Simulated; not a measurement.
## What a change does: single-point calculation on BSiH₅S₂

System: BSiH₅S₂.
Method of the first run: RKS r2SCAN-D4/def2-TZVPP.

The geometry comes from this level: PBE0-D4/def2-TZVP. Text and figures count atoms from 1; the logs count them from 0 in places.

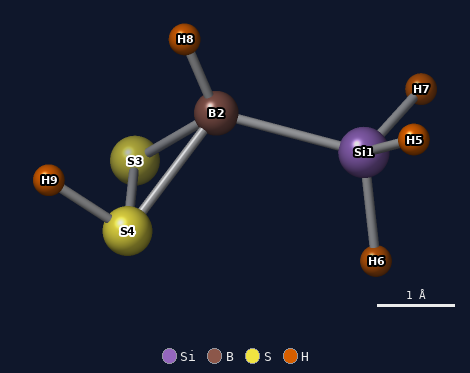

Figure 1. The structure as given in the input (ball-and-stick view, seen at an oblique angle; atoms are numbered from 1 in the order of the input).

## Input file, the first run
```yaml
crystal:
  periodic: [false, false, false]
  atoms:
    - {symbol: Si, position_ang: [0.397717, 0.595718, -1.256648]}
    - {symbol: B, position_ang: [-0.168274, -0.662911, 0.201510]}
    - {symbol: S, position_ang: [1.075846, -0.963279, 1.609461]}
    - {symbol: S, position_ang: [-0.516759, 0.287017, 1.898850]}
    - {symbol: H, position_ang: [-0.747960, 1.083482, -2.077881]}
    - {symbol: H, position_ang: [1.081852, 1.790946, -0.680940]}
    - {symbol: H, position_ang: [1.358469, -0.071479, -2.181111]}
    - {symbol: H, position_ang: [-0.978353, -1.529075, 0.045031]}
    - {symbol: H, position_ang: [-1.414039, -0.576819, 2.424626]}
basis:
  gaussian: {orbitals: def2-TZVPP}
hamiltonian: {xc: r2scan, dispersion: d4}
output: {forces: true, orbitals: {seedname: orbitals}}
```

Launched with:
```bash
dft run in.yaml --threads 2 --pin off --events-out ev --progress --plain --max-ram 4352MiB
```

Hardware: 2 threads of Arm Neoverse N1, 23 GiB of memory available, shared host.

## Output (the first run)
```
Functional definition: r2SCAN
  parameter k0 = 0.174
  parameter k1 = 0.065
  parameter a1 = 4.9479
  exchange = r2scan_x(k0 = k0, k1 = k1, a1 = a1)
  correlation = r2scan_c
1320 factors; their error is unknown
mean field evaluation 1: about -30299.8806 eV, gradient 3.9e1 eV
mean field evaluation 2: about -30291.4825 eV, gradient 6.4e1 eV
mean field evaluation 4: about -30304.6003 eV, gradient 4.0e0 eV
mean field evaluation 8: about -30304.6136 eV, gradient 2.5e-1 eV
mean field evaluation 16: about -30304.6137 eV, gradient 3.4e-5 eV
mean field -30304.61369821 eV, -1113.6740122041 hartree, gradient 3.4e-5 eV, S^2 0.000000; 0 other end points of the search recorded, 0 dependent functions left out
the calculation of the forces begins
reference -30304.61371146 eV, -1113.6740126912 hartree; 28, 28 occupied and 199, 199 virtual orbitals, 1320 factors
Total energy: -30304.67285477 eV, -1113.6761861678 hartree
Atom 0 at     0.397717     0.595718    -1.256648 Å, force    -0.002216     0.015813    -0.010040 eV/Å
Atom 1 at    -0.168274    -0.662911     0.201510 Å, force    -0.081034    -0.030150    -0.159944 eV/Å
Atom 2 at     1.075846    -0.963279     1.609461 Å, force     0.157909    -0.066621     0.080870 eV/Å
Atom 3 at    -0.516759     0.287017     1.898850 Å, force    -0.034001     0.104133     0.057701 eV/Å
Atom 4 at    -0.747960     1.083482    -2.077881 Å, force     0.021874    -0.005507     0.005690 eV/Å
Atom 5 at     1.081852     1.790946    -0.680940 Å, force    -0.009278    -0.022386    -0.013971 eV/Å
Atom 6 at     1.358469    -0.071479    -2.181111 Å, force    -0.015933     0.014262     0.013594 eV/Å
Atom 7 at    -0.978353    -1.529075     0.045031 Å, force     0.015403     0.015980     0.005097 eV/Å
Atom 8 at    -1.414039    -0.576819     2.424626 Å, force    -0.052724    -0.025525     0.021004 eV/Å
Dipole moment:    -0.331132    -0.030215     0.458339 e Å
```

The input of the second run differs as follows (lines with − go, lines with + come):
```diff
-hamiltonian: {xc: r2scan, dispersion: d4}
+hamiltonian: {xc: pbe, dispersion: d4}
```

How does the second run compare with the first run?

The total energies belong to different models, so their difference says nothing on which is more stable or more accurate. The largest force goes from 0.190 to 0.426 eV/Å. The HOMO goes from −6.14 to −5.91 eV. The LUMO goes from −2.65 to −2.83 eV. On the same kind of shared host the second run took about 0.52 times as long.

## Output (the second run)
```
Functional definition: PBE
  parameter kappa = 0.804
  parameter beta = 0.06672455060314922
  exchange = pbe_x(kappa = kappa, mu = beta*pi^2/3)
  correlation = pbe_c(beta = beta)
1320 factors; their error is unknown
mean field evaluation 1: about -30286.4144 eV, gradient 4.5e1 eV
mean field evaluation 2: about -30241.2632 eV, gradient 1.0e2 eV
mean field evaluation 4: about -30292.4422 eV, gradient 9.9e0 eV
mean field evaluation 8: about -30292.6901 eV, gradient 2.1e-1 eV
mean field evaluation 16: about -30292.6648 eV, gradient 5.0e-4 eV
mean field -30292.66480376 eV, -1113.2348984325 hartree, gradient 4.5e-5 eV, S^2 0.000000; 0 other end points of the search recorded, 0 dependent functions left out
the calculation of the forces begins
reference -30292.66484671 eV, -1113.2349000109 hartree; 28, 28 occupied and 199, 199 virtual orbitals, 1320 factors
Total energy: -30292.92400474 eV, -1113.2444238929 hartree
Atom 0 at     0.397717     0.595718    -1.256648 Å, force    -0.050790    -0.062081     0.085294 eV/Å
Atom 1 at    -0.168274    -0.662911     0.201510 Å, force    -0.038186     0.039342    -0.123159 eV/Å
Atom 2 at     1.075846    -0.963279     1.609461 Å, force     0.364804    -0.197907     0.097460 eV/Å
Atom 3 at    -0.516759     0.287017     1.898850 Å, force    -0.010479     0.396985    -0.010227 eV/Å
Atom 4 at    -0.747960     1.083482    -2.077881 Å, force    -0.109047     0.053660    -0.092074 eV/Å
Atom 5 at     1.081852     1.790946    -0.680940 Å, force     0.072754     0.120206     0.046666 eV/Å
Atom 6 at     1.358469    -0.071479    -2.181111 Å, force     0.097961    -0.060730    -0.094582 eV/Å
Atom 7 at    -0.978353    -1.529075     0.045031 Å, force    -0.093196    -0.101460    -0.027256 eV/Å
Atom 8 at    -1.414039    -0.576819     2.424626 Å, force    -0.233820    -0.188017     0.117878 eV/Å
Dipole moment:    -0.315343    -0.029703     0.469894 e Å
```

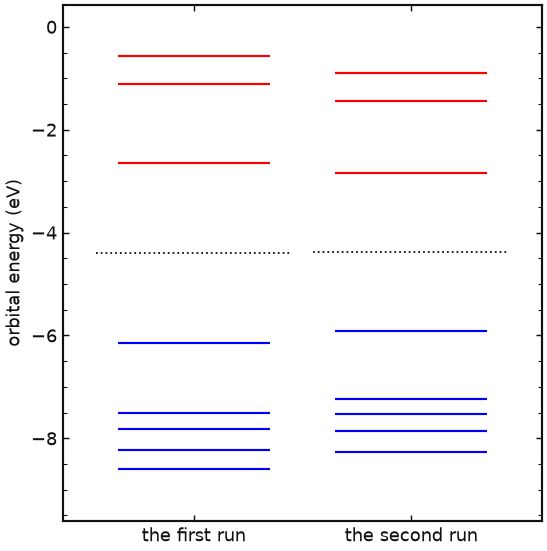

Figure 2. The five highest filled and three lowest empty orbital energies of the two runs; the dotted lines part filled from empty levels. The HOMO–LUMO gap is 3.49 eV in the first run and 3.08 eV in the second run.

## The two runs side by side

```tsv
quantity	the first run	the second run
outcome	converged	converged
total energy (hartree)	−1113.676186	−1113.244424
HOMO (eV)	−6.14	−5.91
LUMO (eV)	−2.65	−2.83
dipole moment (D)	2.72	2.72
largest force (eV/Å)	0.190	0.426
basis functions	227	227
wall time (shared host)	13 s	6.5 s
```
